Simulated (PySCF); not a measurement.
## Electronic structure of C2H9NOSi2 in real space

Input file:

```
{"job": {"kind": "nmr", "xc": "PBE0", "basis": "pcSseg-1"}, "charge": 0, "multiplicity": 1}
C      3.431341    -0.381414    -0.260172
N      2.325888    -0.197667    -0.808013
Si     0.876294     0.619011    -0.389274
Si    -0.689130    -1.056798    -0.153073
O     -2.026472    -0.478822     0.576334
C     -2.834935     0.587333     0.198194
H      3.726071     0.037371     0.706687
H      4.179014    -0.996852    -0.755551
H      0.959661     1.547432     0.760504
H      0.699465     1.479848    -1.568967
H     -1.059502    -1.642354    -1.452997
H     -0.416523    -2.125354     0.804065
H     -3.617144     0.704167     0.949542
H     -3.300103     0.397232    -0.772635
H     -2.258340     1.514857     0.132135
```

Launched as:

```sh
OMP_NUM_THREADS=1 python probes_run.py task.json out
```

Geometry: GFN2-xTB.

Theory: PBE0/pcSseg-1, SCF density, gas phase, non-relativistic (PySCF).

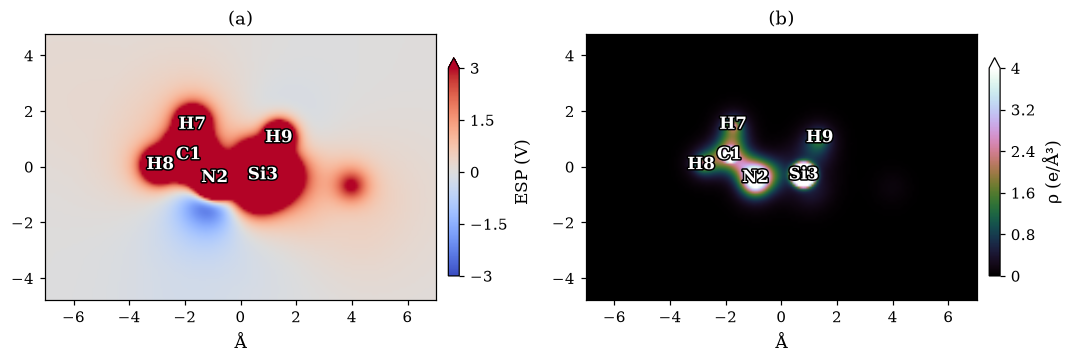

Figure 1. (a) electrostatic potential; (b) total electron density on the plane of atoms H7, C1 and H8.

### Read the bonding off the picture.

The plane passes through C, N, Si and H nuclei. C–N (1.25 Å): ρ is about 2.9 e/Å³ halfway. Si–N (1.72 Å): ρ at the midpoint is about 1.1 e/Å³. C–H (1.09 Å): ρ at the midpoint is about 2 e/Å³. Si–H (1.48 Å): ρ is about 0.78 e/Å³ halfway. In this plane, outside the dense part of the molecule, the potential is most negative (−2.2 V) near N2.

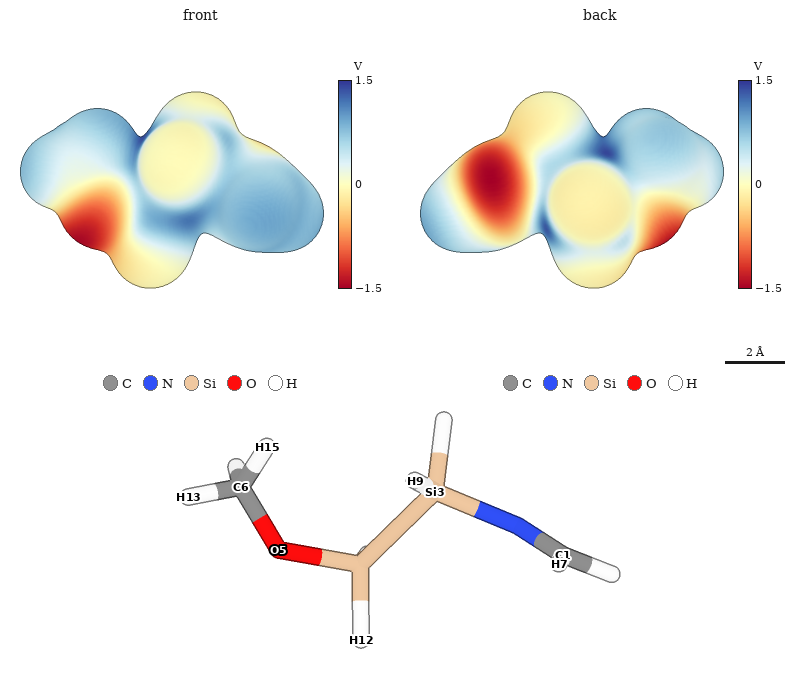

Figure 2. The molecular electrostatic potential painted on the density surface at 0.002 e/bohr³, seen from the front and from behind; red is negative and blue positive. The bare structure is drawn below in the same view.

### Which sites attract a positive test charge, and which a negative one?

A positive charge is drawn to the negative regions and a negative charge to the positive ones. The most negative region (about −1.5 V) lies over N2 and O5, the most positive (about +1.3 V) over Si3 and Si4.

Timing: the PBE0/pcSseg-1 NMR shielding run behind this (15 atoms in its input) took 45 s (wall time) on one thread of Arm Neoverse N1, with a peak memory of 0.73 GiB. The host was shared, so the time is rough.
